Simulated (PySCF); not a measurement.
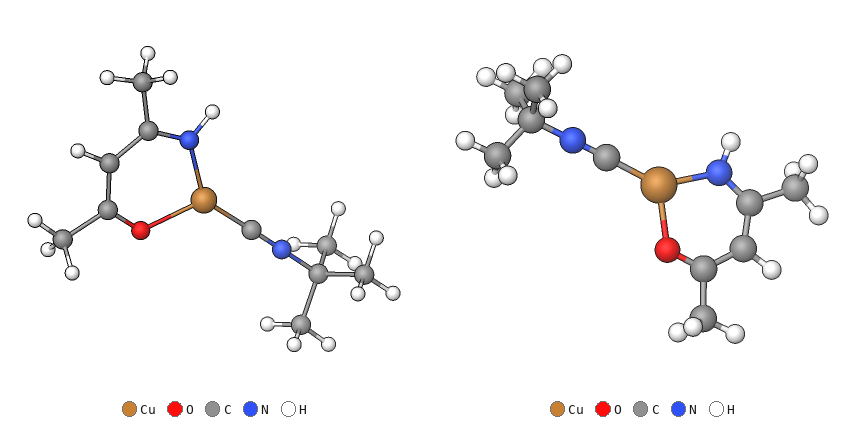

The same structure drawn twice, from different directions.

Charge 0, singlet. The computed structure is the end point of a PBE0-D3(BJ)/def2-SVP optimisation. No frequency run is at hand to confirm it as a minimum.

Description:

It has 31 atoms: 10 carbon, 17 hydrogen, 1 copper, 2 nitrogen and 1 oxygen (C₁₀H₁₇CuN₂O). Its SMILES string is `CC1/C=C(/C)[O][Cu](<-[C-]#[N+]C(C)(C)C)<-[NH]=1`. Among its groups: alkene.

Time and hardware: the PBE0-D3(BJ)/def2-SVP geometry optimisation behind this needed 22 min of wall time on 2 threads of Intel Xeon Platinum 8259CL. Shared host.
